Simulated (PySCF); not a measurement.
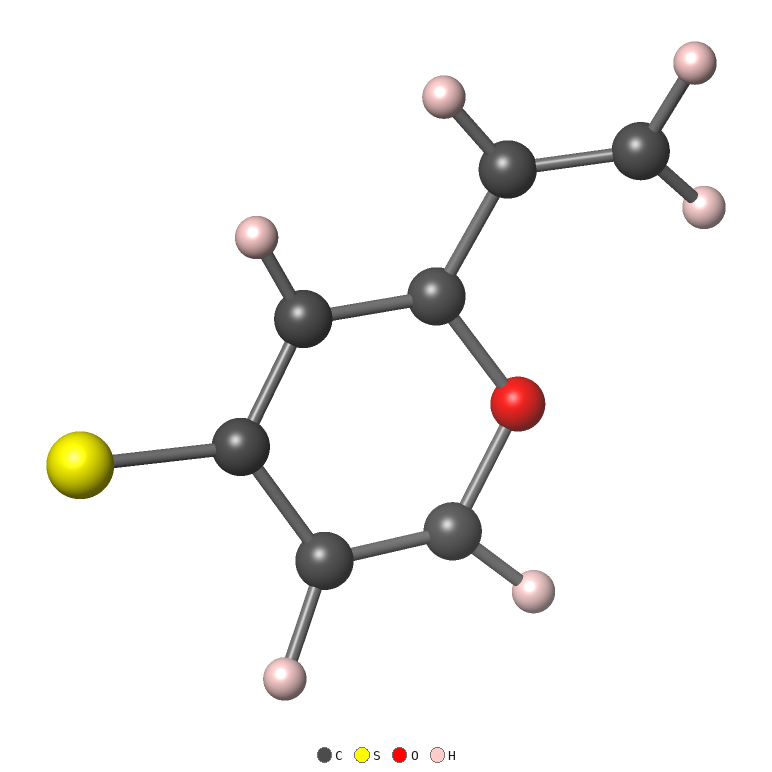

Geometry: a frame of a GFN2-xTB molecular-dynamics simulation, not a minimum. Properties computed with PBE0/pcSseg-1, gas phase (PySCF 2.14.0).

What is the LUMO energy (Kohn–Sham orbital)?

−2.60 eV.

Estimate the dipole moment.

4.80 D.

What is the HOMO energy (Kohn–Sham orbital)?

−6.03 eV.

Time and hardware: the PBE0/pcSseg-1 NMR shielding run behind this (15 atoms in its input) took 82 s on one thread (processor not recorded).
